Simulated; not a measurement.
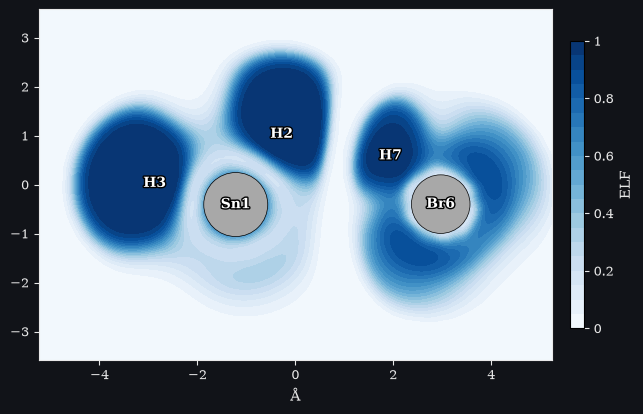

The picture shows: H4Sn···HBr. ELF on the plane of atoms H2, Sn1 and H3. Grey discs cover the atomic cores.

Core potentials replace the inner electrons of Sn.

Theory: RKS PBE0-D4/def2-SVP.

```xyz
7

Sn    0.3113    0.0000   -0.1569
H     0.1853    0.0000    1.5557
H     1.9698    0.0000   -0.5771
H    -0.4482    1.4030   -0.7670
H    -0.4482   -1.4030   -0.7670
Br   -3.3487    0.0000    1.8759
H    -1.9731    0.0000    2.2446
```

Q: Interpret the plot.

A:
- The plane passes through Sn, H and Br nuclei.
- Sn1···H7 (3.31 Å): the ELF dips to about 0 between them (a weak contact between the two molecules).
- Br–H (1.42 Å): the ELF climbs to about 1 towards the hydrogen, as it does in any bond to H.
- Sn–H (1.72 Å): the ELF climbs to about 1 towards the hydrogen.
- The ELF also peaks beside Br6, away from the bonds: lone-pair regions.

Run time: the PBE0-D4/def2-SVP relaxation behind this (7 atoms in its input) took 24 s (wall time) on one thread of Arm Neoverse V1, with a peak memory of 0.18 GiB. The host was shared, so the time is rough. The program was a development build.
